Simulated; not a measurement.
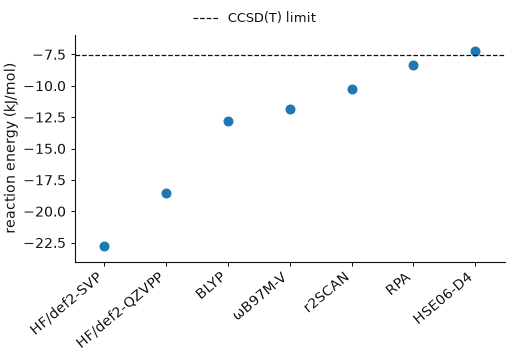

Electronic reaction energy of C₂H₆BBrS (CCB(S)Br) + HCl (Cl) → C₂H₅BBrCl (CCB(Cl)Br) + H₂S (S) (SMILES in brackets) at several levels (functionals in def2-TZVPP unless a basis is named), isolated molecules at PBE0-D4 triple-zeta geometries, minima by their frequencies, no zero-point or thermal terms. The line is frozen-core CCSD(T) at the basis limit (MP2 extrapolated from triple and quadruple zeta, plus CCSD(T) less MP2 in a smaller set). RPA holds a correlation term that converges slowly with the basis, so part of the distance to the limit is basis error. No dispersion term is added to BLYP and r2SCAN. The distance of HF/def2-SVP to the limit includes basis error.

Which level comes closest to the line (CCSD(T) limit), and which misses most?

Closest HSE06-D4 (−7.2 kJ/mol), against −7.5 kJ/mol; farthest HF/def2-SVP (−22.8 kJ/mol).

Give the values.

```csv
level,kJ/mol,less CCSD(T) limit
HF/def2-SVP,−22.8,−15.2
HF/def2-QZVPP,−18.5,−11.0
BLYP,−12.8,−5.2
ωB97M-V,−11.9,−4.3
r2SCAN,−10.3,−2.8
RPA,−8.4,−0.8
HSE06-D4,−7.2,0.3
CCSD(T) limit,−7.5,0.0
```

Caveats: no scalar relativity up to krypton; outer-core shells are correlated without core-valence functions, which makes the correlated values less sure; one conformer of each flexible molecule.
